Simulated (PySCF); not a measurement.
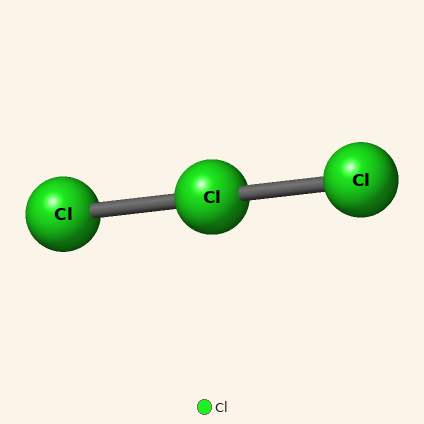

State: charge −1, singlet. Computed geometry: PBE0/def2-TZVPD optimisation. Level of theory: RKS-based PBE0, Cl def2-TZVPD; non-relativistic; density fitting (PySCF 2.14.0).

What is the ideal-gas entropy at 298 K (rigid rotor, harmonic)?

Answer. 273.8 J/(mol K).

Give the harmonic zero-point energy at this level.

Answer. 5.2 kJ/mol.

Estimate the HOMO energy (Kohn–Sham orbital).

Answer. −3.03 eV.

Give the mean static polarisability at this level.

Answer. 82.8 bohr³.

Cost: the PySCF run behind this (3 atoms in its input) took 9.8 s of wall time on 4 threads (processor not recorded).
